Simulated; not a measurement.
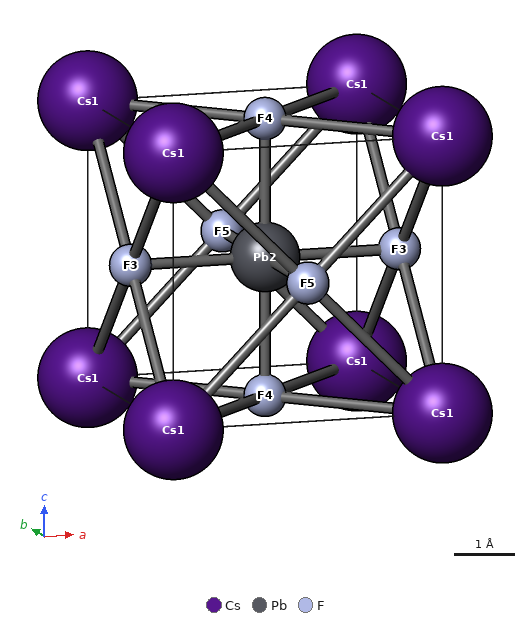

Figure 1. The structure as given in the input (ball-and-stick view of the cell of the calculation, seen slightly off an axis; atoms are numbered from 1 in the order of the input). An atom can appear more than once, as a periodic image.

# Run report: CsPbF3, single-point calculation

- system: CsPbF3 (Pm-3m, 5 atoms in the cell)
- method: DFT PBEsol, scalar-relativistic, plane waves, PAW, no spin polarisation

Figures and captions count atoms from 1; the log counts them from 0 in places.

## Output
```
Engine: dft, aarch64-unknown-linux-gnu
Pseudopotentials: kind: paw
Pseudopotential: Cs, paw, valence charge 9, recommended cutoff 420 eV (normal), Cs.paw
Pseudopotential: Pb, paw, valence charge 14, recommended cutoff 420 eV (normal), Pb.paw
Pseudopotential: F, paw, valence charge 7, recommended cutoff 420 eV (normal), F.paw
Functional definition: PBEsol
  exchange = pbesol_x
  correlation = pbesol_c
Crystal: 5 atoms, lattice volume = 108.860 Å³
Basis set: ecut = 420 eV, 2103 PW (Γ), exchange–correlation on 64×64×64 points (8 copies of the dense FFT grid, shifted against one another)
Bands: 27, of which v1, the nominal top of the filled ones, is band 22 counted from 1 (21 counted from 0)
Symmetry: 48 space group operations
Space group: Pm-3m (ITA 221), of the structure as read, at distance tolerance 4.8e-5 Å
k-points: 20 of 216
Non-local potential: Cs, projectors of the file, l = 0: 3, l = 1: 2, l = 2: 2, l = 3: 2
Non-local potential: Pb, projectors of the file, l = 0: 2, l = 1: 2, l = 2: 2, l = 3: 2
Non-local potential: F, projectors of the file, l = 0: 2, l = 1: 2, l = 2: 1
PAW form: soft (Blöchl's): semilocal exchange-correlation on the pseudo side does not see the compensation charge
PAW frozen core: Cs, regenerated for the run's functional, and the local potential with it (the file was generated under x = pbe(κ = 0.804, μ = 0.2195149727645171), c = pbe(β = 0.06672455060314922))
PAW frozen core: Pb, regenerated for the run's functional, and the local potential with it (the file was generated under x = pbe(κ = 0.804, μ = 0.2195149727645171), c = pbe(β = 0.06672455060314922))
PAW frozen core: F, regenerated for the run's functional, and the local potential with it (the file was generated under x = pbe(κ = 0.804, μ = 0.2195149727645171), c = pbe(β = 0.06672455060314922))
PAW one-centre angular grid: Cs, 194 points (default); XC on 64 Gauss nodes
PAW one-centre angular grid: Pb, 590 points (default); XC on 64 Gauss nodes
PAW one-centre angular grid: F, 110 points (default); XC on 64 Gauss nodes
Initial density: superposition of atomic densities (neutral atoms: chi_scale 0, normalization atom), corrected by the library's trained network
Initial wavefunctions: pseudopotential atomic-orbital guess
Functional: x = pbesol(κ = 0.804, μ = 0.12345679012345678), c = pbesol(β = 0.046)
SCF iter   1: F=—  HF=-19746.098197 eV  |F-HF|=—  |Δ(HF+E_count)|=         —  Δρ=1.12e-2  dr2=9.18e-2  ethr=1.77e-3  ⟨swp⟩=6.8  Hψ=2527  notcnv=0
preconditioner: auto → Resta (q_TF=auto, 2.346 Å⁻¹)  ε∞=3.3  [insulator: Δε(μ)=2.353 eV  Ē_g=15.633 eV  σ=0.050 eV  W_gap=1.00  n_scr=26 (ndim 8)  ℏωp=23.6 eV  f_vac=0.074  D(μ)=0.00/eV (n_scr^D=0)  ε∞_Penn≈3.3]
SCF iter   2: F=—  HF=-19746.076214 eV  |F-HF|=—  |Δ(HF+E_count)|=   2.20e-2  Δρ=3.39e-3  dr2=5.93e-3  ethr=2.09e-4  ⟨swp⟩=2.1  Hψ=1221  notcnv=0  defer=18
SCF iter   3: F=—  HF=-19746.074797 eV  |F-HF|=—  |Δ(HF+E_count)|=   1.42e-3  Δρ=6.19e-4  dr2=3.47e-4  ethr=1.35e-5  ⟨swp⟩=2.0  Hψ=981  notcnv=0  defer=18
SCF iter   4: F=—  HF=-19746.074907 eV  |F-HF|=—  |Δ(HF+E_count)|=   1.10e-4  Δρ=1.25e-4  dr2=1.49e-5  ethr=7.89e-7  ⟨swp⟩=2.9  Hψ=878  notcnv=0  defer=18
SCF iter   5: F=—  HF=-19746.075315 eV  |F-HF|=—  |Δ(HF+E_count)|=   4.08e-4  Δρ=2.15e-5  dr2=5.32e-7  ethr=3.38e-8  ⟨swp⟩=2.0  Hψ=882  notcnv=0  defer=18
SCF iter   6: F=-19746.075316 eV  HF=-19746.075316 eV  |F-HF|=6.65e-8  |Δ(HF+E_count)|=   5.32e-7  Δρ=5.74e-6  dr2=4.98e-8  ethr=2.27e-10  ⟨swp⟩=9.8  Hψ=2691  notcnv=0
SCF 1 converged in 6 iterations: F = -19746.075316 eV  dr2 = 4.98e-8
  greatest PAW one-centre occupation: 0.985 electrons in one spin orbital (limit 2), on the Pb atom at site 1 (counted from 0), in its partial waves of l = 2
```

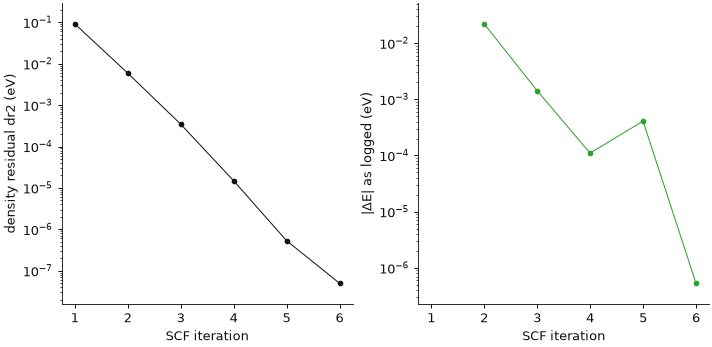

Figure 2. Convergence of the self-consistent field: density residual dr2 and size of the energy change against the SCF iteration. The residual falls at every step.

```
SCF converged after 6 iterations
Free energy (F): -19746.075316 eV
Harris-Foulkes:  -19746.075316 eV  (|F-HF|=6.65e-8)
Internal energy: -19746.075316 eV  (E = F + TS)
E sigma→0 (E₀):  -19746.075316 eV
Fermi energy:    7.185734 eV
--- Per-component energies (eV) ---
  E_band       = -212.797178
  E_kinetic    = 1047.930946
  E_local      = -3566.460633  (includes V_loc(G=0)·N_el)
  E_nonlocal   = 604.940428
  E_hartree    = 1406.861406
  E_xc         = -629.789680
  E_vxc        = -565.541498  (∫ρ·V_xc dr)
  E_paw        = -15815.851882  (= ΣΔE_a)
  E_vpaw       = -547.398136  (= ΣTr[D̂ρ^β])
  E_aug_tail   = 0.006134  (compensation charges beyond the density's cutoff)
  E_ewald      = -2794.045638
  E_core_change = 0.333605  (= ΣΔE_core)
  E_smearing   = -0.000000  (= −TS)
  E_closure    = -0.000000  (closes the sum)
  Σ components = -19746.075316   (vs F -19746.075316, Δ=0.00e0)
--- Forces (eV/Å), atoms counted from 1 ---
  atom   1  Cs    -0.00000000     0.00000000     0.00000000
  atom   2  Pb     0.00000000     0.00000000     0.00000000
  atom   3  F      0.00000000    -0.00000000    -0.00000000
  atom   4  F      0.00000000     0.00000000     0.00000000
  atom   5  F     -0.00000000    -0.00000000    -0.00000000
  max |Σ_I F_I| component: 5.39e-29 eV/Å
--- Stress (GPa, compression-positive) ---
        1.176835       0.000000      -0.000000
        0.000000       1.176835       0.000000
        0.000000       0.000000       1.176835
  P = ⅓ Tr σ = 1.1768 GPa (11.768 kbar)
--- Band table (eV; the first three rows and the last of 20) ---
  k-point 0: bands = ["-16.8185", "-16.6173", "-16.6173", "-15.2603", "-10.0815", "-10.0815", "-10.0815", "-9.8050", "-9.8050", "-2.1622", "-2.1622", "-2.1622", "-0.0656", "0.3875", "0.3875", "0.3875", "2.0164", "2.0164", "2.0164", "2.1604", "2.1604", "2.1604", "10.2586", "10.3829", "10.3829", "12.1998", "12.1998"]
  k-point 1: bands = ["-16.7957", "-16.6170", "-16.6096", "-15.2662", "-10.0842", "-10.0842", "-10.0814", "-9.8768", "-9.8050", "-2.2141", "-2.1326", "-2.1326", "-0.7770", "0.3814", "0.3814", "1.2538", "1.9903", "2.0036", "2.0036", "2.1392", "2.1392", "2.3032", "10.0569", "10.5379", "10.8166", "11.6946", "11.6946"]
  k-point 2: bands = ["-16.7492", "-16.6164", "-16.5941", "-15.2779", "-10.0896", "-10.0896", "-10.0812", "-10.0205", "-9.8049", "-2.3294", "-2.0708", "-2.0708", "-1.2683", "0.3633", "0.3633", "1.5725", "1.9390", "1.9826", "1.9826", "2.0960", "2.0960", "3.2074", "9.3811", "10.8753", "11.2843", "11.2843", "12.0753"]
  k-point 19: bands = ["-16.5670", "-16.5670", "-16.5670", "-15.2790", "-10.2100", "-10.2100", "-10.1035", "-10.1035", "-10.1035", "-3.4018", "-2.3633", "-2.3633", "-2.3633", "1.9359", "1.9359", "1.9359", "2.0495", "2.0495", "2.3249", "2.3249", "2.3249", "5.9344", "8.4381", "8.4381", "8.4381", "13.9917", "13.9917"]
```

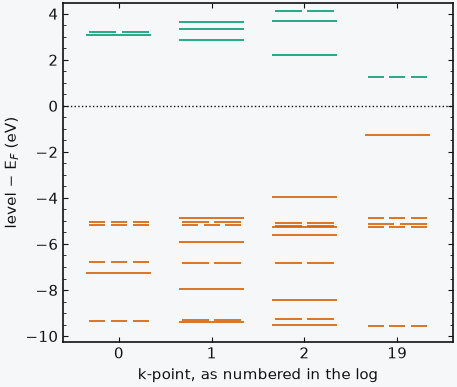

Figure 3. Kohn–Sham levels near the Fermi level (dotted) at the few k-points that the log prints; levels within 0.02 eV of each other stand side by side. Among these points the highest filled and lowest empty levels are 2.50 eV apart, which is the gap on the mesh.

This output came from the following input.

## Input
```yaml
crystal:
  lattice:
    - [4.7748028573, 0.0, 0.0]
    - [0.0, 4.7748028573, 0.0]
    - [0.0, 0.0, 4.7748028573]
  atoms:
    - { symbol: Cs, position: [0.0, 0.0, 0.0] }
    - { symbol: Pb, position: [0.5, 0.5, 0.5] }
    - { symbol: F, position: [0.0, 0.5, 0.5] }
    - { symbol: F, position: [0.5, 0.5, 0.0] }
    - { symbol: F, position: [0.5, 0.0, 0.5] }
basis:
  ecutwfc: 420
  ecutrho_ratio: 4
kpoints:
  mp_grid: { grid: [6, 6, 6] }
hamiltonian:
  xc: pbesol
scf:
  occupations: { method: gaussian, width: 0.05 }
output:
  forces: true
  stress: true
  eigenvalues: true
```

Launched with:
```bash
dft run input.yaml --threads 8 --pin off --max-ram 15360MiB --backend cpu --events-out ev --progress --plain --runs-dir out
```

## Key numbers

| quantity | value |
| --- | --- |
| outcome | converged |
| space group (tolerance 0.01 Å) | Pm-3m (221) |
| electrons treated | 44 |
| free energy | −19746.0753 eV |
| Fermi energy | 7.186 eV |
| gap on the k-point mesh | 2.50 eV |
| pressure | 1.18 GPa |
| largest force (length of the vector) | under 0.001 eV/Å |
| hardware | 8 threads of Arm Neoverse V1, 24 GiB of memory available, shared host |
| wall time | 0.72 s (CPU time 3.9 s) |
| peak memory | 0.51 GiB |

## Notes

Spin–orbit coupling is left out, which matters for Pb.
